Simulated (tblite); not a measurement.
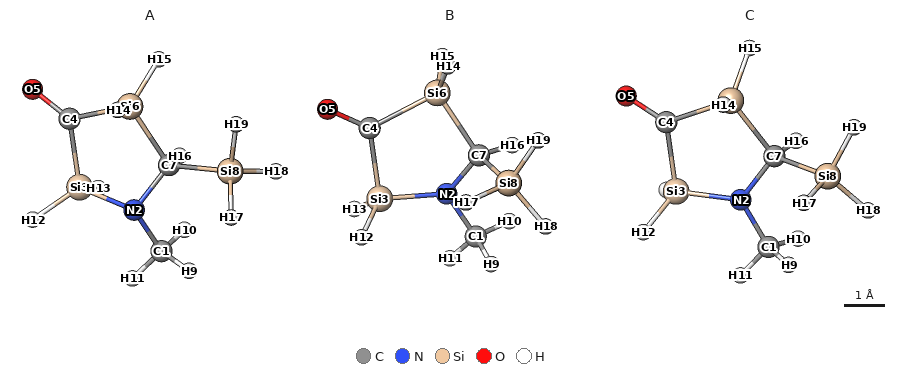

3 geometries from one relaxation of C3H11NOSi3, in shuffled order. Style: ball-and-stick. Shown at a tilt.

The calculation used GFN2-xTB geometry optimisation, gas phase (tblite 0.8.0). 

Order the frames from highest to lowest energy.

A, C, B. They are steps 0, 85, 174, at +26.6 kcal/mol, +1.27 kcal/mol relative to the last. After 174 geometry steps the energy has fallen by 26.6 kcal/mol. The largest move after the best rigid fit is that of H18, 1.96 Å. Largest moves by element: H 1.96 Å, O 1.13 Å, N 1.03 Å, C 0.89 Å, Si 0.80 Å. Near-neighbour distances that change, for instance: N2–Si3 1.831 → 1.714 Å, C7–Si8 1.835 → 1.919 Å, C4–Si6 1.858 → 1.928 Å, Si3–C4 1.861 → 1.922 Å. Among the angles between lasting bonds that change: Si3–N2–C7 101.8° → 121.7°, C1–N2–Si3 106.2° → 120.8°, C1–N2–C7 105.1° → 114.7°. Groups turn about Si6–C7 by about 75°, C7–Si8 by about 45°, C4–Si6 by about 25°.

Cost: the GFN2-xTB geometry optimisation behind this (19 atoms in its input) took 7.2 s of wall time on one thread of AMD EPYC, with a peak memory of 0.18 GiB. The host was shared with other jobs.
